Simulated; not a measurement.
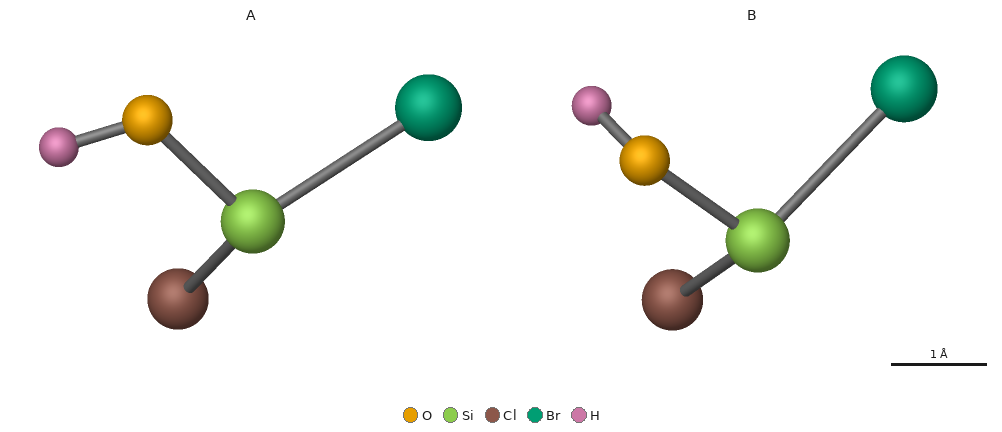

Two geometries of SiHOBrCl (multiplicity 2) (coarse preliminary run), drawn at one scale. One is the start of a relaxation, the other its converged end. The picture is a ball-and-stick view, seen from a free direction.

These are results of UKS PBE-D4/def2-SVP, not measurements. Set-up: force threshold 0.03 eV/Å; at most 200 steps.

Q: Which geometry has the lower energy?

A: Structure A is the relaxed one. The start comes from a force field. The H atom moves most after the best rigid fit: 0.63 Å. Largest moves by element: H 0.63 Å, O 0.46 Å, Br 0.33 Å, Si 0.21 Å, Cl 0.09 Å. Among the contacts that change: Cl–Si 2.071 → 2.101 Å, O–Si 1.647 → 1.675 Å, Br–Si 2.265 → 2.244 Å, H–O 0.966 → 0.977 Å. Among the angles between lasting bonds that change: O–Si–Cl 103.7° → 109.3°, O–Si–Br 103.1° → 106.2°, Si–O–H 117.6° → 114.5°. Among other motions, groups turn about O–Si by about 80°. Over 15 accepted moves (20 points after the start) the energy falls by 3.92 kcal/mol. The largest force component goes from 1.1 to 0.026 eV/Å. The line search rejected the trial steps at points 7, 10, 15, 17, 19 of the run, counted from 0. The forces were under the threshold at step 18 (counted from 0), but the run went on from there.

A run of the calculation behind this (5 atoms in its input) took 32 s of wall time on 4 threads of Arm Neoverse V1. Launch command: `dft run in.yaml --threads 4 --pin off --events-out ev --progress --plain --max-ram 10444MiB`. The host was shared, so the time is rough. The program was a development build.
